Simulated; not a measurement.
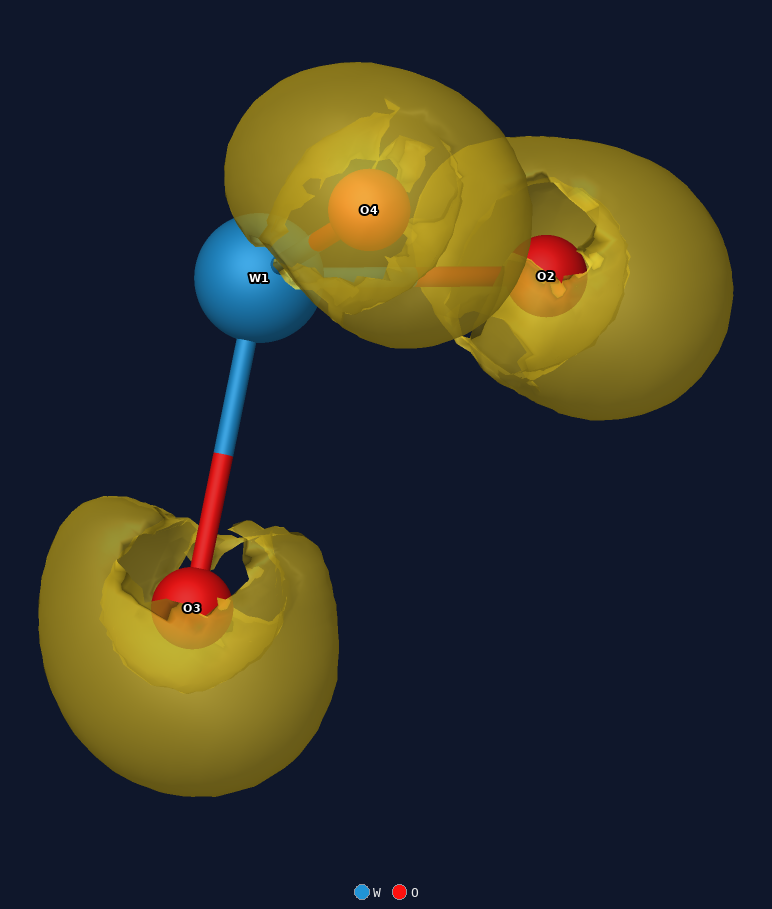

Figure 1: O$_{3}$W (WO3) (charge +1, doublet). Isosurface of the electron localisation function at 0.8 (yellow), seen at an oblique angle. Only the valence region is drawn (cores and ρ < 0.01 e/Å³ removed).

Geometry: PBE-D4/def2-TZVP; ⟨S²⟩ = 0.82, above the pure value of 0.75; core potentials replace the inner electrons of W.

The calculation used UKS PBE0-D4/def2-TZVP.

| atom | x (Å) | y (Å) | z (Å) |
| --- | --- | --- | --- |
| W | -0.0046 | 0.0042 | 0.5780 |
| O | 1.5631 | -0.0271 | -0.1801 |
| O | -0.7569 | 1.3638 | -0.2085 |
| O | -0.8016 | -1.3409 | -0.1893 |

Q: Identify the bonds, lone pairs and shells in this picture.

A: At this value the surface marks out three lobes on O, pointing away from the bonds (non-bonding electrons, which may merge into one lobe).

Values along some short contacts:
W–O (1.74 Å): the ELF peaks at about 0.80 in the valence shell of O, 0.5 Å from its nucleus, and drops to about 0.35 between the two atoms.

The PBE0-D4/def2-TZVP single point behind this (4 atoms in its input) took 13 s on 4 threads of Arm Neoverse N1. Launch command: `dft run in.yaml --threads 4 --pin off --events-out ev --progress --plain --max-ram 3916MiB`. The host was shared, and the program was a development build.
